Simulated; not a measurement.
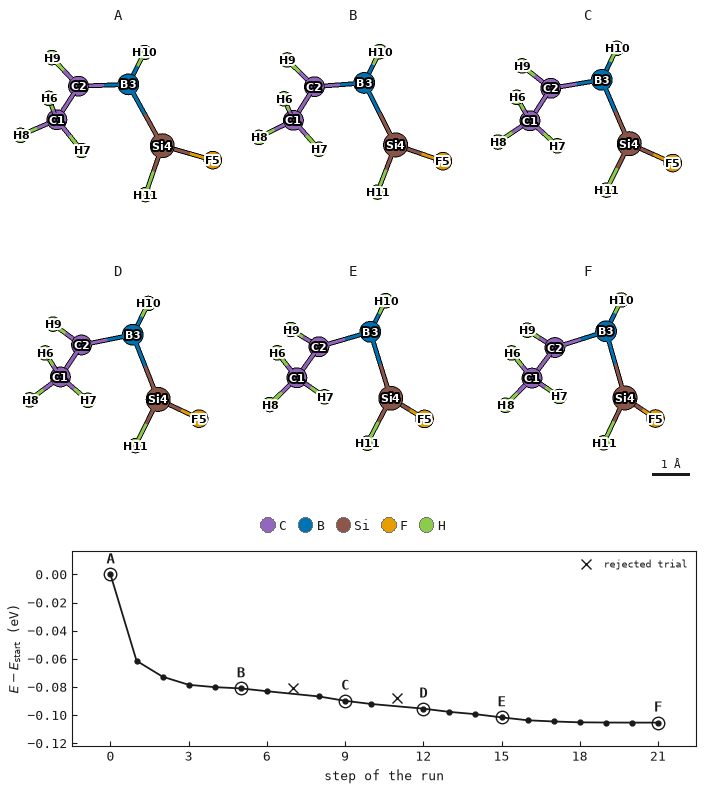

Frames of a relaxation of C$_{2}$H$_{6}$BFSi, marked on the history of the run. A ball-and-stick model, seen at a tilt.

The start comes from PBE-D4/def2-SVP.

Computed with RKS PBE0-D4/def2-TZVP. Set-up: force threshold 0.005 eV/Å; at most 150 steps.

Q: Describe the path.

A: F5 moves most after the best rigid fit: 0.82 Å. Largest moves by element: F 0.82 Å, H 0.60 Å, B 0.46 Å, Si 0.24 Å, C 0.24 Å. Some distances before and after: C2–Si4 2.819 → 2.355 Å, Si4–F5 1.639 → 1.599 Å, Si4–H11 1.509 → 1.478 Å, B3–Si4 1.904 → 1.876 Å. Among the angles between lasting bonds that change: C2–B3–Si4 112.2° → 88.7°, Si4–B3–H10 119.6° → 124.3°, B3–Si4–F5 124.8° → 120.7°. After 19 accepted moves (21 points after the start) the energy has fallen by 0.105 eV. Largest force component: 1.2 eV/Å at the start, 0.0049 eV/Å at the end. The line search rejected the trial steps at points 7, 11 of the run, counted from 0. The run took 75 s on 4 threads of Arm Neoverse V1 (shared host). From step 0 to 5: F5 moves most (0.14 Å), energy −0.081 eV. From step 5 to 9: H9 moves most (0.22 Å), energy −0.009 eV. From step 9 to 12: F5 moves most (0.12 Å), energy −0.006 eV. From step 12 to 15: F5 moves most (0.29 Å), energy −0.006 eV. From step 15 to 21: F5 moves most (0.12 Å), energy −0.004 eV.

| step | E − E(0), eV | largest force component, eV/Å | note |
| --- | --- | --- | --- |
| 0 | 0.0000 | 1.1670 |  |
| 1 | -0.0614 | 0.7218 |  |
| 2 | -0.0727 | 0.2644 |  |
| 3 | -0.0784 | 0.1146 |  |
| 4 | -0.0801 | 0.0240 |  |
| 5 | -0.0810 | 0.0332 |  |
| 6 | -0.0830 | 0.0668 |  |
| 7 | -0.0808 | 0.2542 | rejected |
| 8 | -0.0867 | 0.0389 |  |
| 9 | -0.0898 | 0.1444 |  |
| 10 | -0.0921 | 0.1060 |  |
| 11 | -0.0876 | 0.4481 | rejected |
| 12 | -0.0954 | 0.1372 |  |
| 13 | -0.0977 | 0.2122 |  |
| 14 | -0.0993 | 0.1825 |  |
| 15 | -0.1016 | 0.1632 |  |
| 16 | -0.1036 | 0.0870 |  |
| 17 | -0.1045 | 0.0753 |  |
| 18 | -0.1051 | 0.0293 |  |
| 19 | -0.1052 | 0.0096 |  |
| 20 | -0.1053 | 0.0075 |  |
| 21 | -0.1053 | 0.0049 |  |
